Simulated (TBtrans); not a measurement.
# Eigenchannels: Pb chain with two S atoms in line

The transmission of a Pb chain with two S atoms in line is taken apart here into eigenchannels, independent ways through the junction (PBEsol in SIESTA and TBtrans, DZP basis). They are numbered by size at each energy, so that one number can stand for different waves at different energies. Spin–orbit coupling is left out, which changes the bands of Pb strongly. Both spins are treated alike.

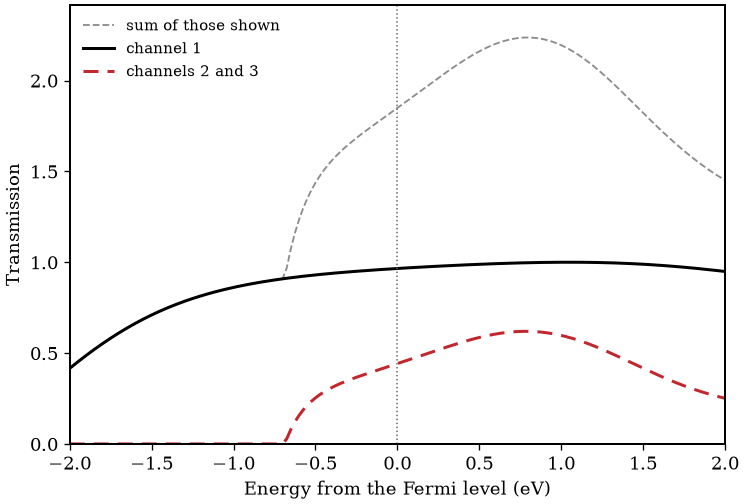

At the Fermi level channel 1, channel 2 and channel 3 pass 0.97, 0.44 and 0.44 of an electron wave for each spin. In this window channel 2 passes more than a tenth only from −0.62 eV on. The leads are straight, evenly spaced chains, which a free chain of such atoms needn't be.

Unless a measurement is named, the values are calculated.

Run time: 2.4 s on 2 MPI ranks of Arm Neoverse V1, shared host (TBtrans, transmission, PBEsol, Pb5S, 12 atoms, k-mesh 1×1×2, basis DZP, transverse mesh 1×1). The earlier runs whose files it reads are not counted.
